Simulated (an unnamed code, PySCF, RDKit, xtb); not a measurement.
**C5H12AlN: which of the isomers drawn lies lowest?**

Which of a sample of isomers of C5H12AlN is the most stable in the gas at 298.15 K, and what are its properties? The sample is small against all isomers, and the most stable one of this formula need not be in it.

Plan: many cheap relaxations first (GFN2-xTB), then density-functional screening, relaxation at PBE-D3(BJ)/def2-SVP, vibrations (at GFN2-xTB) and a final energy. The numbers are computed, not measured.

### Step 1. Candidates

Isomers were taken from a list of plausible structures; this is a sample, not all of them. That gives 14 candidates.

```
label                            SMILES     spin
 c016           C#CCC[CH2][AlH2-][NH3+]  singlet
 c068              C=C[CH2][AlH][N](C)C  singlet
 c129          [CH3][Al]([CH3])[N]1CCC1  singlet
 c390                 CCCCC#[N+][AlH3-]  singlet
 c400          CC1=C[N@+](C)([AlH3-])C1  singlet
 c433           C[N+](C)([AlH3-])C1=CC1  singlet
 c452  C=[CH][Al-]1([NH3+])[CH2]C[CH2]1  singlet
 c562     C=C[CH2][Al@H-]([NH3+])[CH]=C  singlet
 c592          C[N+]1(C)CC=[CH][AlH2-]1  singlet
 c644      C#[C][Al@H-]([NH3+])[CH](C)C  singlet
 c720           C#[N+][AlH2-][C](C)(C)C  singlet
 c842           C#[C][AlH2-][N+](C)(C)C  singlet
 c898           C[C@@H]1CC[N]([AlH2])C1  singlet
 c991               CC(C)CC#[N+][AlH3-]  singlet
```

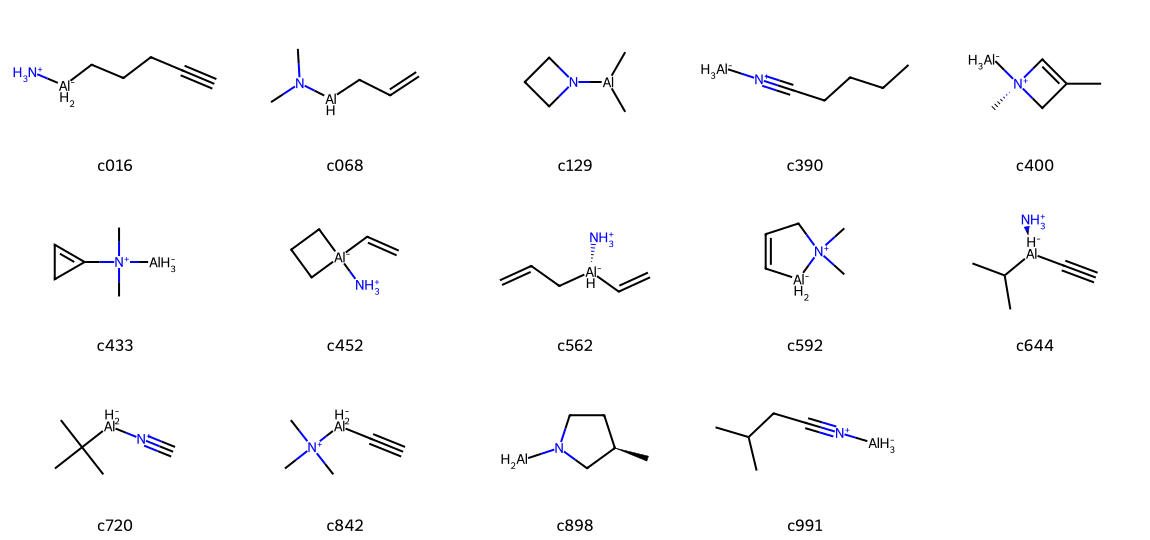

Structural formulas of the candidates.

Candidates are built by distance geometry, with a force field where one applies, in up to four conformers (letters a to d).

### Step 2. First filter: tight binding

All 36 starts are relaxed the same way. One of them, c390a (taken from a list of plausible isomers, embedded by distance geometry and UFF), in full:

Input file start.xyz:

```xyz
19
c390a
C     -3.045494     3.015581     1.418259
C     -1.768730     2.140507     1.221559
C     -1.242417     2.192883    -0.221971
C      0.080645     1.374809    -0.378303
C     -0.190786    -0.015781    -0.292645
Al    -0.712687    -2.971997    -0.084468
N     -0.383148    -1.164954    -0.203889
H     -2.805607     4.027001     1.131382
H     -3.415279     2.896548     2.418819
H     -3.818280     2.591441     0.676092
H     -2.027533     1.082459     1.474970
H     -1.008023     2.515605     1.928115
H     -1.000515     3.301955    -0.465663
H     -1.979774     1.825288    -0.918953
H      0.820062     1.690536     0.386939
H      0.519334     1.642390    -1.385458
H     -0.997953    -3.582353    -1.555349
H      0.583199    -3.749870     0.548514
H     -1.963199    -3.211851     0.857558
```

On the command line:

```
$ xtb start.xyz --gfn 2 --opt
```

The program printed (excerpt; [...] marks lines left out):

```text
* xtb version 6.7.1
[...]
          :  # basis functions                  46          :
[...]
          :  # electrons                        40          :
[...]
          :  Hamiltonian                  GFN2-xTB          :
[...]
          :  net charge                          0          :
          :  unpaired electrons                  0          :
[...]
   *** convergence criteria satisfied after 12 iterations ***
[...]
   *** GEOMETRY OPTIMIZATION CONVERGED AFTER 78 ITERATIONS ***
[...]
   *** convergence criteria satisfied after 3 iterations ***
[...]
         ::                     SUMMARY                     ::
         :::::::::::::::::::::::::::::::::::::::::::::::::::::
         :: total energy             -20.814866412652 Eh    ::
         :: gradient norm              0.000379336339 Eh/a0 ::
         :: HOMO-LUMO gap              2.499293782650 eV    ::
         ::.................................................::
         :: SCC energy               -21.151113230843 Eh    ::
         :: -> isotropic ES            0.046787515870 Eh    ::
         :: -> anisotropic ES          0.006703772207 Eh    ::
         :: -> anisotropic XC          0.018100384728 Eh    ::
         :: -> dispersion             -0.013250655129 Eh    ::
         :: repulsion energy           0.336246818191 Eh    ::
         :: add. restraining           0.000000000000 Eh    ::
         :: total charge              -0.000000000000 e     ::
         :::::::::::::::::::::::::::::::::::::::::::::::::::::
[...]
        20        2.0000           -0.3675219             -10.0008 (HOMO)
        21                         -0.2756745              -7.5015 (LUMO)
[...]
          | TOTAL ENERGY              -20.814866412652 Eh   |
          | GRADIENT NORM               0.000379336339 Eh/α |
          | HOMO-LUMO GAP               2.499293782650 eV   |
           -------------------------------------------------
[...]
```

### Step 3. Distinct minima at GFN2-xTB

36 of the 36 relaxations converged; 6 ended on a minimum already found. 30 distinct structures remain, the lowest 22 here:

```
label  start              SMILES after     spin  energy (kcal/mol)
c898c  drawn   C[C@@H]1CC[N]([AlH2])C1  singlet                0.0
c898d  drawn   C[C@@H]1CC[N]([AlH2])C1  singlet                0.9
c991b  drawn       CC(C)CC#[N+][AlH3-]  singlet               19.7
c991a  drawn       CC(C)CC#[N+][AlH3-]  singlet               20.4
c390a  drawn         CCCCC#[N+][AlH3-]  singlet               22.4
c390c  drawn         CCCCC#[N+][AlH3-]  singlet               22.5
c390d  drawn         CCCCC#[N+][AlH3-]  singlet               22.9
c390b  drawn         CCCCC#[N+][AlH3-]  singlet               24.1
c400a  drawn  CC1=C[N@+](C)([AlH3-])C1  singlet               28.6
c592a  drawn  C[N+]1(C)CC=[CH][AlH2-]1  singlet               30.0
c129c  drawn  [CH3][Al]([CH3])[N]1CCC1  singlet               44.3
c068b  drawn      C=C[CH2][AlH][N](C)C  singlet               45.3
c068c  drawn      C=C[CH2][AlH][N](C)C  singlet               46.0
c129a  drawn  [CH3][Al]([CH3])[N]1CCC1  singlet               46.9
c842a  drawn   C#[C][AlH2-][N+](C)(C)C  singlet               51.1
c720a  drawn   C#[N+][AlH2-][C](C)(C)C  singlet               59.0
c433a  drawn   C[N+](C)([AlH3-])C1=CC1  singlet               60.0
c433b  drawn   C[N+](C)([AlH3-])C1=CC1  singlet               64.7
c016d  drawn   C#CCC[CH2][AlH2-][NH3+]  singlet               70.2
c016c  drawn   C#CCC[CH2][AlH2-][NH3+]  singlet               71.6
c016a  drawn   C#CCC[CH2][AlH2-][NH3+]  singlet               72.3
c016b  drawn   C#CCC[CH2][AlH2-][NH3+]  singlet               72.7
```

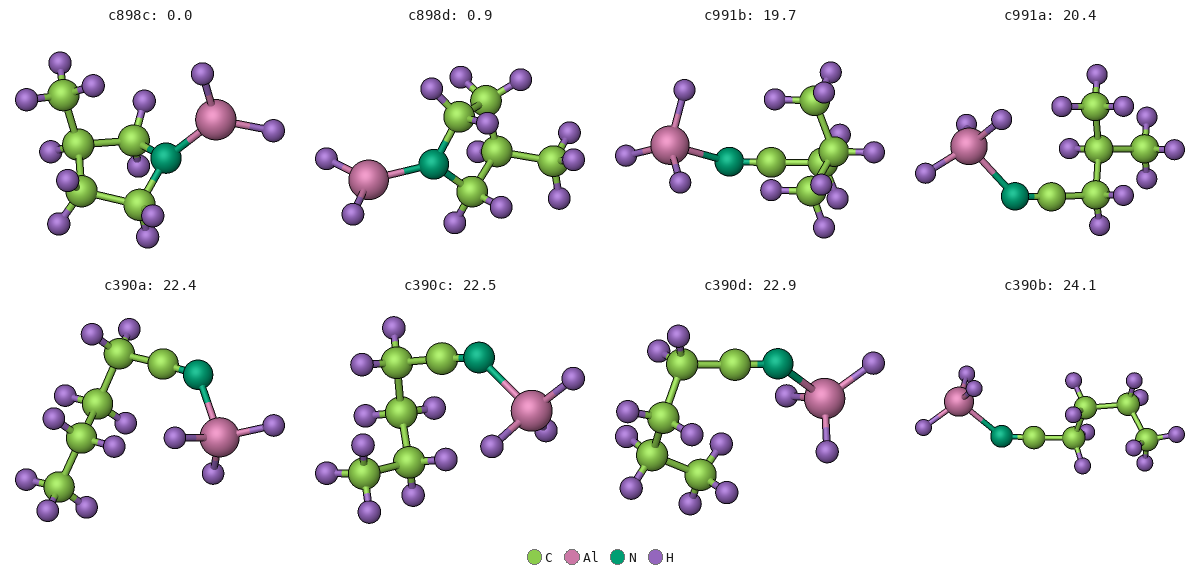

The 8 lowest minima that did not fall apart, with their GFN2-xTB energies in kcal/mol.

### Step 4. Second filter: single points

A choice of the minima (the low ones first, few conformers of a pattern, up to a cap) and the lowest that fell apart get a single point at r2SCAN-D4/def2-SVP on the tight-binding geometry, and one at HF/STO-3G for comparison. The lowest singlets are also tried as triplets at the same geometry (label ending in t). Within 30 kcal/mol but not screened, among others: c390d, c390b. The first, c898c:

Input file input.yaml:

```yaml
crystal:
  periodic: [false, false, false]
  atoms:
    - {symbol: C, position_ang: [1.299440, 0.428791, -1.126335]}
    - {symbol: C, position_ang: [-0.058546, -0.260190, -1.089150]}
    - {symbol: C, position_ang: [-1.174237, 0.700400, -0.624344]}
    - {symbol: C, position_ang: [-1.593723, 0.169126, 0.758928]}
    - {symbol: C, position_ang: [-0.076086, -1.351417, -0.005192]}
    - {symbol: Al, position_ang: [0.522890, -0.601387, 2.693476]}
    - {symbol: "N", position_ang: [-0.468541, -0.641997, 1.206206]}
    - {symbol: H, position_ang: [1.569494, 0.751610, -0.119998]}
    - {symbol: H, position_ang: [1.276805, 1.296636, -1.781681]}
    - {symbol: H, position_ang: [2.064119, -0.255635, -1.487737]}
    - {symbol: H, position_ang: [-0.281367, -0.682824, -2.071345]}
    - {symbol: H, position_ang: [-0.788678, 1.715917, -0.542038]}
    - {symbol: H, position_ang: [-2.017401, 0.707254, -1.314425]}
    - {symbol: H, position_ang: [-2.492606, -0.454218, 0.658748]}
    - {symbol: H, position_ang: [-1.802560, 0.963815, 1.477645]}
    - {symbol: H, position_ang: [0.138447, -1.450999, 3.922707]}
    - {symbol: H, position_ang: [1.803882, 0.258680, 2.770141]}
    - {symbol: H, position_ang: [0.895852, -1.832955, 0.130383]}
    - {symbol: H, position_ang: [-0.819964, -2.120111, -0.256851]}
basis:
  gaussian:
    orbitals: def2-SVP
scf:
  lower_state_search: "off"
hamiltonian:
  xc: r2scan
  dispersion: d4
```

On the command line:

```
$ dft run input.yaml --threads 4 --pin off --max-ram 7830MiB --events-out events.jsonl --progress --plain --runs-dir runs
```

The program printed (excerpt; [...] marks lines left out):

```text
Warning: RAYON_NUM_THREADS=4 ignored (pool sized by the plan → 4); use --threads N
Functional definition: r2SCAN
  name "r2SCAN"
[...]
1851 factors; their error is unknown
[...]
mean field -13455.44248567 eV, -494.4783909221 hartree, gradient 4.5e-6 eV, S^2 0.000000; 0 other end points of the search recorded, 0 dependent functions left out
reference -13455.44249997 eV, -494.4783914473 hartree; 31, 31 occupied and 131, 131 virtual orbitals, 1851 factors
Total energy: -13455.57282640 eV, -494.4831808555 hartree
Checks for a lower state left out: stability, starts, cluster_reference, orbital_swaps, neighbouring_geometries, increment
```

Run time: 2.6 s. Hardware: 4 threads of Arm Neoverse V2, shared host; peak memory 0.23 GiB.

Relative energies in kcal/mol, each column from its lowest structure that stays in one piece:

```
 label                    SMILES     spin  GFN2-xTB  HF/STO-3G  r2SCAN-D4/def2-SVP
 c898d   C[C@@H]1CC[N]([AlH2])C1  singlet       0.9        0.0                 0.0
 c898c   C[C@@H]1CC[N]([AlH2])C1  singlet       0.0        1.0                 0.1
 c991b       CC(C)CC#[N+][AlH3-]  singlet      19.7       39.6                 8.3
 c991a       CC(C)CC#[N+][AlH3-]  singlet      20.4       40.7                 9.9
 c390a         CCCCC#[N+][AlH3-]  singlet      22.4       41.3                11.5
 c390c         CCCCC#[N+][AlH3-]  singlet      22.5       42.0                11.5
 c400a  CC1=C[N@+](C)([AlH3-])C1  singlet      28.6       70.1                35.4
c898dt   C[C@@H]1CC[N]([AlH2])C1  triplet         –          –                67.6
c991bt       CC(C)CC#[N+][AlH3-]  triplet         –          –               132.4
```

### Step 5. Relaxing the best candidates

3 candidates are relaxed at PBE-D3(BJ)/def2-SVP (chosen among the lowest in one piece, one conformer a pattern). The first, c898d:

Input file input.yaml:

```yaml
crystal:
  periodic: [false, false, false]
  atoms:
    - symbol: C
      position_ang: [-2.093968, 1.373882, -1.779589]
    - symbol: C
      position_ang: [-1.335877, 1.377565, -0.458605]
    - symbol: C
      position_ang: [-0.928915, 2.794474, 0.001240]
    - symbol: C
      position_ang: [0.603836, 2.751225, 0.041684]
    - symbol: C
      position_ang: [0.007903, 0.626173, -0.552244]
    - symbol: Al
      position_ang: [2.019763, 0.738663, 1.591198]
    - symbol: "N"
      position_ang: [0.920270, 1.354404, 0.322752]
    - symbol: H
      position_ang: [-3.044866, 1.892205, -1.673980]
    - symbol: H
      position_ang: [-1.513887, 1.870047, -2.555425]
    - symbol: H
      position_ang: [-2.293683, 0.352782, -2.098628]
    - symbol: H
      position_ang: [-1.957059, 0.907597, 0.307990]
    - symbol: H
      position_ang: [-1.321211, 3.000276, 0.996203]
    - symbol: H
      position_ang: [-1.291872, 3.561495, -0.681095]
    - symbol: H
      position_ang: [1.010051, 3.045002, -0.935500]
    - symbol: H
      position_ang: [1.034279, 3.400826, 0.807495]
    - symbol: H
      position_ang: [3.452037, 0.272440, 1.249962]
    - symbol: H
      position_ang: [1.565095, 0.672776, 3.065794]
    - symbol: H
      position_ang: [-0.063171, -0.418927, -0.242279]
    - symbol: H
      position_ang: [0.365954, 0.658372, -1.590359]
basis:
  gaussian:
    orbitals: def2-SVP
hamiltonian:
  xc: pbe
  dispersion: d3bj
scf:
  lower_state_search: "off"
relax:
  f_tol: 0.006
```

On the command line:

```
$ dft run input.yaml --threads 4 --pin off --max-ram 7830MiB --events-out events.jsonl --progress --plain --runs-dir runs
```

The program printed (excerpt; [...] marks lines left out):

```text
Warning: RAYON_NUM_THREADS=4 ignored (pool sized by the plan → 4); use --threads N
[...]
Functional definition: PBE
  name "PBE"
[...]
1851 factors; their error is unknown
[...]
mean field -13447.16350801 eV, -494.1741441044 hartree, gradient 6.6e-6 eV, S^2 0.000000; 0 other end points of the search recorded, 0 dependent functions left out
[...]
reference -13447.16355450 eV, -494.1741458130 hartree; 31, 31 occupied and 131, 131 virtual orbitals, 1851 factors
[...]
Atom 15 at     2.246863    -0.890592     1.500760 Å, force     0.000116     0.001252     0.000267 eV/Å
Atom 16 at     2.690743     1.673631     2.655052 Å, force    -0.000843    -0.000798    -0.000479 eV/Å
Atom 17 at     0.184640    -0.358676    -0.529962 Å, force    -0.000267    -0.000077    -0.000515 eV/Å
Atom 18 at     0.543948     0.972236    -1.679256 Å, force    -0.000073     0.000616     0.001353 eV/Å
Dipole moment:    -0.227787     0.110721    -0.170205 e Å
Checks for a lower state left out: stability, starts, cluster_reference, orbital_swaps, neighbouring_geometries, increment
```

Run time: 23 s. Hardware: 4 threads of Arm Neoverse V2, shared host; peak memory 0.23 GiB.

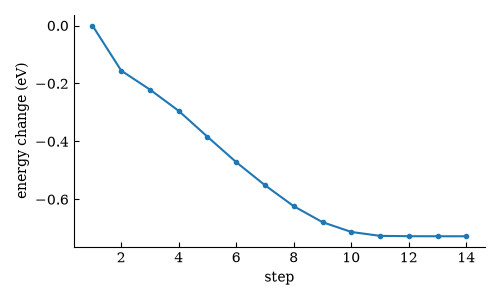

Energy along the run, all evaluated steps.

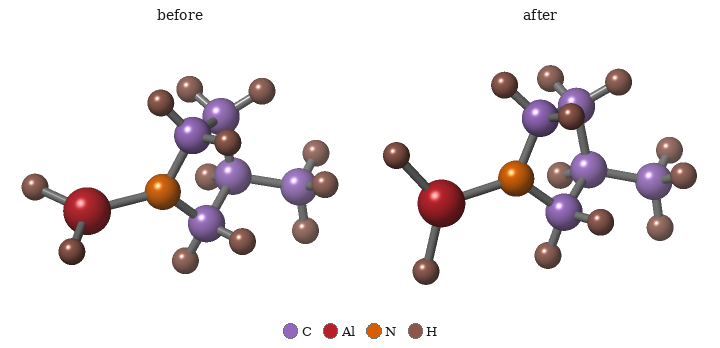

Before and after, at one scale.

After the run. Some bond lengths: C1–C2 1.527 Å, C2–C3 1.559 Å, C3–C4 1.551 Å, C2–C5 1.549 Å, C4–N7 1.463 Å, C5–N7 1.458 Å, Al6–N7 1.797 Å, C1–H8 1.109 Å, C1–H9 1.111 Å, C1–H10 1.110 Å, C2–H11 1.111 Å, C3–H12 1.108 Å, C3–H13 1.109 Å, C4–H14 1.117 Å, C4–H15 1.109 Å, Al6–H16 1.598 Å. Some angles: C1–C2–C3 114.7°, C1–C2–C5 114.0°, C3–C2–C5 103.0°, C2–C3–C4 104.8°, C3–C4–N7 105.0°, C2–C5–N7 104.8°, C4–N7–C5 104.5°, C4–N7–Al6 127.6°, C5–N7–Al6 127.5°, C1–C2–H11 108.9°.

### Step 6. The relaxed candidates

```
label     spin  r2SCAN-D4/def2-SVP (kcal/mol)  PBE-D3(BJ)/def2-SVP, relaxed (kcal/mol)  time
c898d  singlet                            0.0                                      0.0  23 s
c991b  singlet                            8.3                                     17.8  24 s
c390a  singlet                           11.5                                     19.3  27 s
```

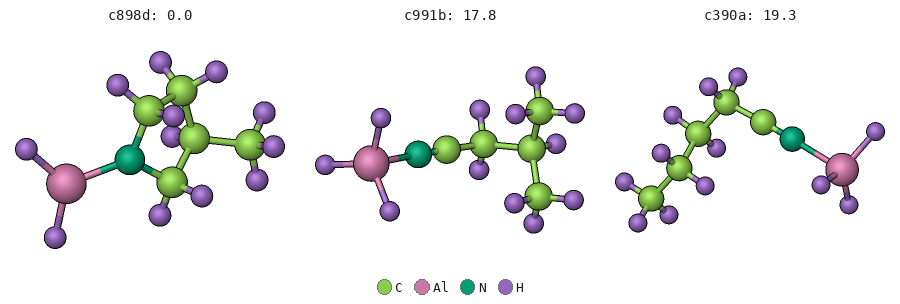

The relaxed structures, with energies at PBE-D3(BJ)/def2-SVP in kcal/mol.

(Part 1 of 3 ends here.)
